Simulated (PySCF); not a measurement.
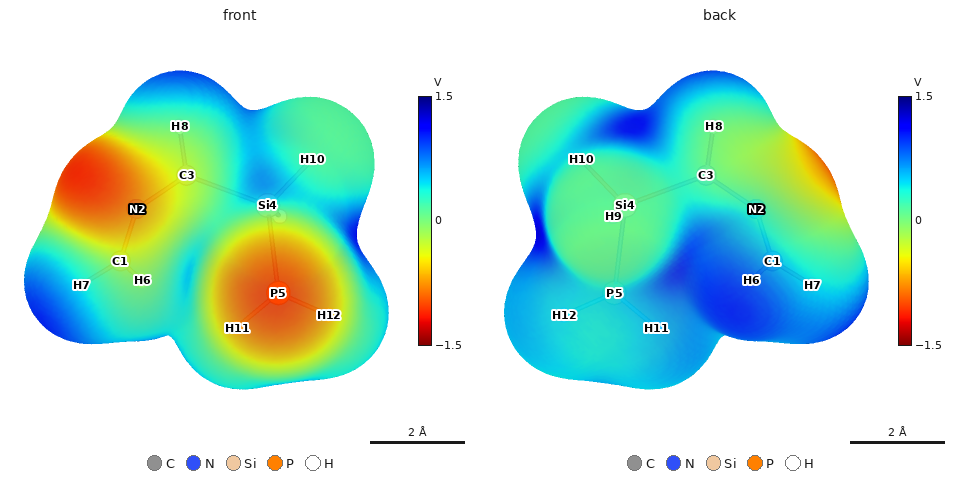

*C₂H₇NPSi (SMILES [CH2]/N=C\[SiH2]P) (doublet). The molecular electrostatic potential painted on the density surface at 0.002 e/bohr³, seen from the front and from behind; red is negative and blue positive.*

Geometry: GFN2-xTB.

All numbers below come from PySCF, UKS B3LYP, pcH-1 on C H N P Si, non-relativistic, mean-field spin-orbit, GIAO.

```xyz
12

C    -1.5028   -1.4001   -0.1424
N    -1.4168   -0.5988    0.8479
C    -0.8770    0.5655    1.0212
Si    0.6170    1.2339    0.0941
P     2.0983   -0.4422   -0.1040
H    -1.4079   -1.0807   -1.1770
H    -1.7675   -2.4259    0.0524
H    -1.3109    1.1499    1.8212
H     0.2302    1.7759   -1.2217
H     1.2294    2.2935    0.8968
H     1.3222   -1.2043   -0.9575
H     2.7869    0.1327   -1.1573
```

Q: Where is the surface potential most negative and most positive?

A: The most negative region (about −1.1 V) lies over N2, the most positive (about +1.2 V) over Si4. N2 is a likely acceptor of a hydrogen bond.

Cost: the PySCF run behind this (12 atoms in its input) took 47 s (wall time) on one thread of Arm Neoverse V2, with a peak memory of 0.8 GiB. The host was shared, so the time is rough.
